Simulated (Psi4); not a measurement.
# GaHCl (SMILES [Cl][GaH]): UCCSD(T)/cc-pVTZ

What is the energy change on altering one bond length of GaHCl at UCCSD(T)/cc-pVTZ? 

Program for the calculation: Psi4 1.11.

**1. The system as given**

GaHCl has 3 atoms, charge 0, and is taken as a doublet. SMILES: `[Cl][GaH]`. Geometry: relaxed at PBE0-D4/def2-TZVP.

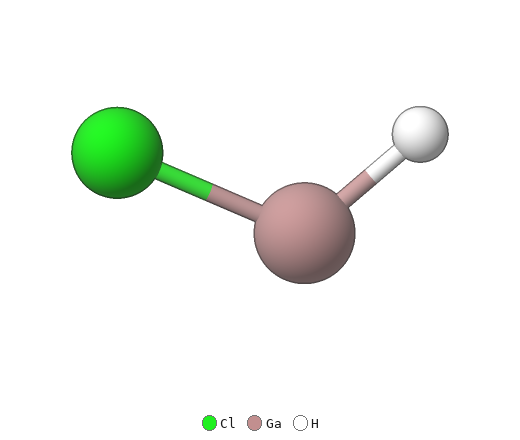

Viewed from a chosen angle; chlorine green, gallium pink, hydrogen white.

**2. The energy at UCCSD(T)/cc-pVTZ**

clgah.xyz

```xyz
3
ClGaH
Cl     1.530700    -0.191300     0.805700
Ga    -0.331100    -0.583500    -0.232800
H     -1.210500     0.710000    -0.586300
```

run.py

```python
import numpy as np
from ase.calculators.psi4 import Psi4
from ase.io import read

a = read('clgah.xyz')
calc = Psi4(atoms=a, method='ccsd(t)', basis='cc-pVTZ', memory='1600MB', num_threads=1, charge=0, multiplicity=2, label='clgah', reference='uhf')
calc.psi4.set_options({'puream': True, 'e_convergence': 1e-09, 'd_convergence': 1e-08, 'scf_type': 'pk', 'num_frozen_docc': 14, 'maxiter': 200})
a.calc = calc

print(f'energy: {a.get_potential_energy():.6f} eV')
```

Run with:

```sh
$ python run.py
```

clgah.dat:

```text
[...]
  Running in c1 symmetry.
[...]
  Nuclear repulsion =  141.693116369598556
[...]
  Multiplicity = 2
[...]
  Nalpha       = 25
  Nbeta        = 24
[...]
    Number of basis functions: 91
[...]
   @UHF iter   1: -2382.25629896114333   -3.39644e+00   2.07187e-02 ADIIS/DIIS
[...]
   @UHF iter  15: -2383.41677872121909   -1.00044e-11   7.88079e-09 DIIS
[...]
   @S^2 Observed:                7.612539552E-01
[...]
    Orbital Energies [Eh]
    ---------------------
    Alpha Occupied:
       1A   -378.850396     2A   -104.811411     3A    -48.200330
       4A    -42.527618     5A    -42.526771     6A    -42.525421
       7A    -10.537492     8A     -8.005324     9A     -8.002567
      10A     -8.002530    11A     -6.432271    12A     -4.525001
      13A     -4.522664    14A     -4.518409    15A     -1.240600
      16A     -1.236040    17A     -1.233138    18A     -1.232822
      19A     -1.229711    20A     -1.061570    21A     -0.602173
      22A     -0.492799    23A     -0.455912    24A     -0.455668
      25A     -0.330444
    Alpha Virtual:
[...]
  @UHF Final Energy: -2383.41677872121909
   => Energetics <=
    Nuclear Repulsion Energy =            141.6931163695985560
    One-Electron Energy =               -3603.5675140668527092
    Two-Electron Energy =                1078.4576189760352918
    Total Energy =                      -2383.4167787212190888
  UHF NO Occupations:
  HONO-2 :   23  A 1.9994077
  HONO-1 :   24  A 1.9953446
[...]
 Multipole Moments:
 ------------------------------------------------------------------------------------
     Multipole            Electronic (a.u.)      Nuclear  (a.u.)        Total (a.u.)
 ------------------------------------------------------------------------------------
 L = 1.  Multiply by 2.5417464519 to convert [e a0] to [Debye]
 Dipole X            :         -2.1870002            1.4636588           -0.7233414
 Dipole Y            :         -2.0674067            1.7872652           -0.2801415
 Dipole Z            :         -1.3687743            0.9534602           -0.4153141
 Magnitude           :                                                    0.8798795
[...]
      * MP2 total energy                      = -2383.736875537123979
[...]
      * CCSD total energy                     = -2383.761294321656351
[...]
      * CCSD(T) total energy                     = -2383.777463005227219
```

On the terminal:

```text
energy: -64865.888742 eV
```

It took 3.7 min on 1 thread of Intel Xeon Platinum 8259CL at 2.50GHz (Skylake/Cascade Lake), shared host; peak memory 1.2 GiB.

**3. The distorted shape, same level**

job.in

```
memory 1600 mb

molecule mol {
  0 2
  Cl     2.089228    -0.073642     1.117243
  Ga    -0.331100    -0.583500    -0.232800
  H     -1.210500     0.710000    -0.586300
  units angstrom
  symmetry c1
  no_reorient
  no_com
}

set basis cc-pVTZ
set reference uhf
set puream true
set e_convergence 1e-09
set d_convergence 1e-08
set scf_type pk
set num_frozen_docc 14
set maxiter 200

e_tot, wfn = energy('ccsd(t)', return_wfn=True)
print_variables()
```

Run with:

```sh
$ psi4 -n 1 job.in job.out
```

job.out:

```text
[...]
  Running in c1 symmetry.
[...]
  Nuclear repulsion =  111.566301846737446
[...]
  Multiplicity = 2
[...]
  Nalpha       = 25
  Nbeta        = 24
[...]
    Number of basis functions: 91
[...]
   @UHF iter   1: -2382.42405756059316   -4.04946e+00   1.91135e-02 ADIIS/DIIS
[...]
   @UHF iter  17: -2383.37038740874823   -5.91172e-12   7.39558e-09 DIIS
[...]
   @S^2 Observed:                7.754892789E-01
[...]
    Orbital Energies [Eh]
    ---------------------
    Alpha Occupied:
       1A   -378.899227     2A   -104.760289     3A    -48.247762
       4A    -42.574502     5A    -42.573974     6A    -42.572932
       7A    -10.483330     8A     -7.952714     9A     -7.948251
      10A     -7.948213    11A     -6.478251    12A     -4.569654
      13A     -4.567516    14A     -4.563631    15A     -1.282316
      16A     -1.281421    17A     -1.276665    18A     -1.276165
      19A     -1.273617    20A     -0.989938    21A     -0.617105
      22A     -0.447439    23A     -0.393928    24A     -0.392894
      25A     -0.369308
    Alpha Virtual:
[...]
  @UHF Final Energy: -2383.37038740874823
   => Energetics <=
    Nuclear Repulsion Energy =            111.5663018467374457
    One-Electron Energy =               -3542.9592343090107533
    Two-Electron Energy =                1048.0225450535247091
    Total Energy =                      -2383.3703874087486838
  UHF NO Occupations:
  HONO-2 :   23  A 1.9956245
  HONO-1 :   24  A 1.9919616
[...]
 Multipole Moments:
 ------------------------------------------------------------------------------------
     Multipole            Electronic (a.u.)      Nuclear  (a.u.)        Total (a.u.)
 ------------------------------------------------------------------------------------
 L = 1.  Multiply by 2.5417464519 to convert [e a0] to [Debye]
 Dipole X            :        -47.6093385           45.4333171           -2.1760214
 Dipole Y            :         34.6686659          -35.2063801           -0.5377141
 Dipole Z            :        -22.3672143           21.1460939           -1.2211204
 Magnitude           :                                                    2.5525165
[...]
      * MP2 total energy                      = -2383.684297067813077
[...]
      * CCSD total energy                     = -2383.711021664800228
[...]
      * CCSD(T) total energy                     = -2383.727740295801141
[...]
```

Run time: 4 min. Hardware: 1 thread of Intel Xeon Platinum 8259CL at 2.50GHz (Skylake/Cascade Lake), shared host; peak memory 1.1 GiB.

**4. Summary of results**

Level: UCCSD(T)/cc-pVTZ, 14 core orbitals frozen.

| quantity | value |
| --- | --- |
| first shape: total energy | -2383.77746 Eh |
| first shape: HOMO energy (Hartree–Fock orbitals) (highest over α and β) | -8.99 eV |
| first shape: LUMO energy (Hartree–Fock orbitals) (lowest over α and β) | 0.36 eV |
| first shape: correlation energy (14 core orbitals frozen) | -360.7 mEh |
| first shape: (T) correction | -16.17 mEh |
| first shape: ⟨S²⟩ of the reference determinant | 0.761 |
| first shape: T1 diagnostic | 0.019 |
| distorted shape: total energy | -2383.72774 Eh |
| distorted shape: HOMO energy (Hartree–Fock orbitals) (highest over α and β) | -10.05 eV |
| distorted shape: LUMO energy (Hartree–Fock orbitals) (lowest over α and β) | -0.95 eV |
| distorted shape: correlation energy (14 core orbitals frozen) | -357.4 mEh |
| distorted shape: (T) correction | -16.72 mEh |
| distorted shape: ⟨S²⟩ of the reference determinant | 0.775 |
| distorted shape: T1 diagnostic | 0.025 |
| energy change with the Cl1–Ga2 bond stretched from 2.168 to 2.818 Å | 1.353 eV |

What this shows: With the Cl1–Ga2 bond stretched from 2.168 to 2.818 Å the energy rises by 1.35 eV (31 kcal/mol). The first shape isn't relaxed at this level, so the change isn't measured from a minimum. The triples (first shape) make up 4.5 % of the correlation energy. The triples (distorted shape) make up 4.7 % of the correlation energy.
